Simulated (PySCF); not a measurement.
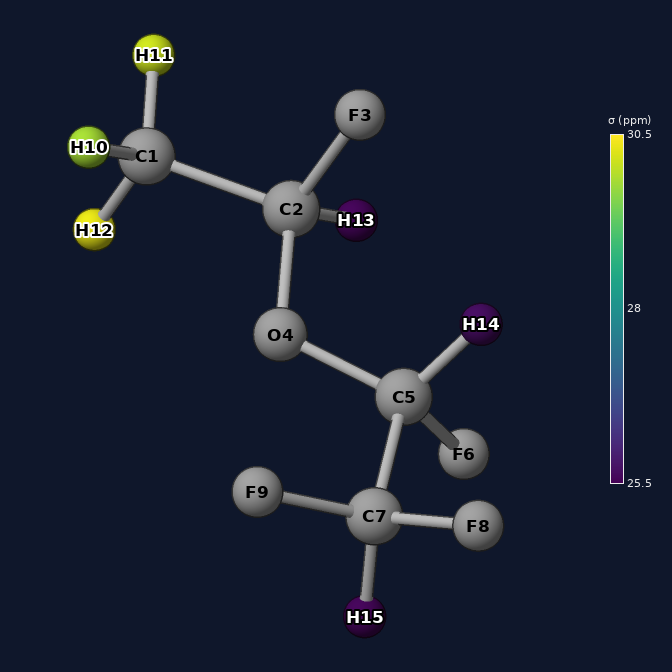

Atoms are coloured by their isotropic NMR shieldings (H only, the others grey). Geometry: an image of a reaction path computed with GFN2-xTB, not a minimum. Level of theory: GIAO PBE0/pcSseg-1 NMR shielding, non-relativistic, gas phase (PySCF 2.14.0).

Question: Which H atom is the most shielded (lowest chemical shift)?

Answer: H12 (30.31 ppm).

Question: Which H atom is the least shielded (highest chemical shift)?

Answer: H13, H15 (25.59 ppm).

Question: How wide is the range of H shifts?

Answer: 4.72 ppm.

Give the isotropic NMR shieldings of the H atoms atom by atom.

| atom | σ (ppm) |
| --- | --- |
| H10 | 29.83 |
| H11 | 30.10 |
| H12 | 30.31 |
| H13 | 25.59 |
| H14 | 25.69 |
| H15 | 25.59 |

Time and hardware: the PBE0/pcSseg-1 NMR shielding run behind this (15 atoms in its input) took 23 s on one thread (processor not recorded).
